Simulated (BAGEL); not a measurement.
# UHF/3-21G (density fitting with qzvpp-jkfit) run of C2H5SSi (SMILES C=[C]S[SiH3])

What is the energy change on altering one bond length of C2H5SSi at UHF/3-21G (density fitting with qzvpp-jkfit)? 

The results are computed with BAGEL 1.2.2.

## Step 1: The structure to begin with

The species is C2H5SSi (9 atoms), meant as a doublet with charge 0. SMILES: `C=[C]S[SiH3]`. The shape is that of a GFN2-xTB optimisation. This is one conformer, not always the lowest.

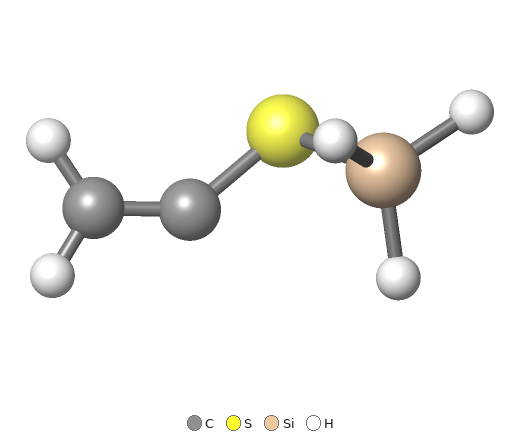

Viewed from a chosen angle; carbon grey, sulfur yellow, silicon light orange, hydrogen white.

## Step 2: The energy at UHF/3-21G (density fitting with qzvpp-jkfit)

The input, job.json:

```json
{ "bagel" : [

{
  "title" : "molecule",
  "basis" : "3-21g",
  "df_basis" : "qzvpp-jkfit",
  "angstrom" : true,
  "geometry" : [
    { "atom" : "C", "xyz" : [       0.625930,       1.778120,      -1.116290 ] },
    { "atom" : "C", "xyz" : [       0.741970,       0.689630,      -0.412020 ] },
    { "atom" : "S", "xyz" : [       0.611240,       0.201150,       1.198230 ] },
    { "atom" : "Si", "xyz" : [      -0.612910,      -1.558630,       0.845020 ] },
    { "atom" : "H", "xyz" : [       0.872060,       1.783800,      -2.167490 ] },
    { "atom" : "H", "xyz" : [       0.270080,       2.727560,      -0.720520 ] },
    { "atom" : "H", "xyz" : [      -1.891550,      -1.095730,       0.320290 ] },
    { "atom" : "H", "xyz" : [       0.094860,      -2.386520,      -0.120840 ] },
    { "atom" : "H", "xyz" : [      -0.711690,      -2.139370,       2.173610 ] }
  ]
},

{ "title" : "uhf", "nopen" : 1 },

{ "title" : "print", "file" : "orbitals.molden", "orbitals" : true }

]}
```

On the command line:

```console
BAGEL_NUM_THREADS=1 BAGEL job.json > job.out
```

Standard output:

```text
* using 1 threads per process

  ===============================================================
  ===============================================================

  *** Geometry ***

  { "atom" : "C", "xyz" : [      1.182836,      3.360160,     -2.109482 ] },
  { "atom" : "C", "xyz" : [      1.402120,      1.303212,     -0.778605 ] },
  { "atom" : "S", "xyz" : [      1.155076,      0.380118,      2.264327 ] },
  { "atom" : "Si", "xyz" : [     -1.158232,     -2.945384,      1.596856 ] },
  { "atom" : "H", "xyz" : [      1.647955,      3.370893,     -4.095962 ] },
  { "atom" : "H", "xyz" : [      0.510377,      5.154341,     -1.361585 ] },
  { "atom" : "H", "xyz" : [     -3.574511,     -2.070630,      0.605260 ] },
  { "atom" : "H", "xyz" : [      0.179259,     -4.509869,     -0.228355 ] },
  { "atom" : "H", "xyz" : [     -1.344899,     -4.042823,      4.107528 ] },

  Number of auxiliary basis functions:      496

  Since a DF basis is specified, we compute 2- and 3-index integrals:
    o Being stored without compression. Storage requirement is 0.012 GB

  Number of basis functions:       54
  Number of electrons      :       47

    * METHOD: MOLECULE                             0.16

  *** Open-shell HF ***

  === Nuclear Repulsion ===
   191.0194305872

      * DIIS with orbital gradients will be used.

  === UHF iteration (3-21g) ===
      0       -760.98943194          0.02602486           0.07
      1       -761.05998384          0.01003959           0.07
      2       -761.07095416          0.00468179           0.07
      3       -761.07379738          0.00178306           0.07
      4       -761.07554223          0.00064786           0.07
      5       -761.07629265          0.00033047           0.07
      6       -761.07711498          0.00015932           0.07
      7       -761.07771634          0.00013076           0.07
      8       -761.07838649          0.00011269           0.10
      9       -761.07933983          0.00008821           0.07
     10       -761.07985323          0.00005819           0.07
     11       -761.07999044          0.00002277           0.07
     12       -761.07999915          0.00001314           0.07
     13       -761.07999862          0.00000881           0.07
     14       -761.07999908          0.00000421           0.07
     15       -761.07999941          0.00000132           0.07
     16       -761.07999944          0.00000046           0.07
     17       -761.07999945          0.00000017           0.07
     18       -761.07999945          0.00000008           0.07
     19       -761.07999945          0.00000004           0.07
     20       -761.07999945          0.00000002           0.07
     21       -761.07999945          0.00000001           0.07
     22       -761.07999945          0.00000001           0.07
    * SCF iteration converged.

    * S^2 (UHF) is 0.9630

    * Permanent dipole moment:
           (    0.629944,     0.477414,     0.361197) a.u.

    * METHOD: UHF                                  1.72

    * METHOD: PRINT                                0.01

  ===============================================================
```

Wall time 2.1 s (1 thread of Arm Neoverse V2, shared host); peak memory 0.087 GiB.

## Step 3: The distorted shape at the same level

The input, hf.json:

```json
{ "bagel" : [

{
  "title" : "molecule",
  "basis" : "3-21g",
  "df_basis" : "qzvpp-jkfit",
  "angstrom" : true,
  "geometry" : [
    { "atom" : "C", "xyz" : [       0.502858,       1.775280,      -0.590659 ] },
    { "atom" : "C", "xyz" : [       0.618898,       0.686790,       0.113611 ] },
    { "atom" : "S", "xyz" : [       0.488168,       0.198310,       1.723861 ] },
    { "atom" : "Si", "xyz" : [      -0.735982,      -1.561470,       1.370651 ] },
    { "atom" : "H", "xyz" : [       0.872060,       1.783800,      -2.167490 ] },
    { "atom" : "H", "xyz" : [       0.147008,       2.724720,      -0.194889 ] },
    { "atom" : "H", "xyz" : [      -2.014622,      -1.098570,       0.845921 ] },
    { "atom" : "H", "xyz" : [      -0.028212,      -2.389360,       0.404791 ] },
    { "atom" : "H", "xyz" : [      -0.834762,      -2.142210,       2.699241 ] }
  ]
},

{ "title" : "uhf", "nopen" : 1 },

{ "title" : "print", "file" : "orbitals.molden", "orbitals" : true }

]}
```

On the command line:

```console
BAGEL_NUM_THREADS=1 BAGEL hf.json > hf.out
```

Standard output:

```text
* using 1 threads per process

  ===============================================================
  ===============================================================

  *** Geometry ***

  { "atom" : "C", "xyz" : [      0.950264,      3.354793,     -1.116184 ] },
  { "atom" : "C", "xyz" : [      1.169548,      1.297845,      0.214694 ] },
  { "atom" : "S", "xyz" : [      0.922504,      0.374752,      3.257625 ] },
  { "atom" : "Si", "xyz" : [     -1.390804,     -2.950751,      2.590155 ] },
  { "atom" : "H", "xyz" : [      1.647955,      3.370893,     -4.095962 ] },
  { "atom" : "H", "xyz" : [      0.277805,      5.148975,     -0.368287 ] },
  { "atom" : "H", "xyz" : [     -3.807084,     -2.075996,      1.598559 ] },
  { "atom" : "H", "xyz" : [     -0.053313,     -4.515236,      0.764944 ] },
  { "atom" : "H", "xyz" : [     -1.577472,     -4.048190,      5.100826 ] },

  Number of auxiliary basis functions:      496

  Since a DF basis is specified, we compute 2- and 3-index integrals:
    o Being stored without compression. Storage requirement is 0.012 GB

  Number of basis functions:       54
  Number of electrons      :       47

    * METHOD: MOLECULE                             0.16

  *** Open-shell HF ***

  === Nuclear Repulsion ===
   189.2928579317

      * DIIS with orbital gradients will be used.

  === UHF iteration (3-21g) ===
      0       -760.90767889          0.02461424           0.07
      1       -760.97497008          0.00955063           0.07
      2       -760.98616200          0.00481340           0.07
      3       -760.98935908          0.00175206           0.07
      4       -760.99173753          0.00065694           0.07
      5       -760.99292056          0.00039138           0.07
      6       -760.99452599          0.00027227           0.07
      7       -760.99582274          0.00024437           0.07
      8       -760.99803041          0.00020670           0.08
      9       -761.00120116          0.00013818           0.07
     10       -761.00125710          0.00009482           0.07
     11       -761.00164670          0.00004353           0.07
     12       -761.00164750          0.00001927           0.07
     13       -761.00165020          0.00000910           0.07
     14       -761.00165094          0.00000557           0.07
     15       -761.00165116          0.00000382           0.07
     16       -761.00165131          0.00000195           0.07
     17       -761.00165133          0.00000107           0.07
     18       -761.00165134          0.00000050           0.07
     19       -761.00165134          0.00000021           0.08
     20       -761.00165134          0.00000010           0.08
     21       -761.00165134          0.00000006           0.08
     22       -761.00165134          0.00000004           0.08
     23       -761.00165134          0.00000002           0.08
     24       -761.00165134          0.00000001           0.08
     25       -761.00165134          0.00000001           0.08
    * SCF iteration converged.

    * S^2 (UHF) is 1.2040

    * Permanent dipole moment:
           (    0.686912,     0.519995,     0.155997) a.u.

    * METHOD: UHF                                  2.01

    * METHOD: PRINT                                0.01

  ===============================================================
```

Wall time 2.4 s (1 thread of Arm Neoverse V2, shared host); peak memory 0.087 GiB.

## Step 4: What came out

At UHF/3-21G (density fitting with qzvpp-jkfit):

```
                                                         quantity          value
                                        first shape: total energy  -761.08000 Eh
                                       first shape: dipole moment         2.21 D
                                                first shape: ⟨S²⟩          0.963
                                    distorted shape: total energy  -761.00165 Eh
                                   distorted shape: dipole moment         2.23 D
                                            distorted shape: ⟨S²⟩          1.204
energy change with the C1–H5 bond stretched from 1.080 to 1.619 Å       2.132 eV
```

With the C1–H5 bond stretched from 1.080 to 1.619 Å the energy rises by 2.13 eV (49 kcal/mol). The first shape isn't relaxed at this level, so the change isn't measured from a minimum. ⟨S²⟩ (first shape) is 0.96 where a pure doublet has 0.75: the reference is spin-contaminated. ⟨S²⟩ (distorted shape) is 1.20 where a pure doublet has 0.75: the reference is spin-contaminated.
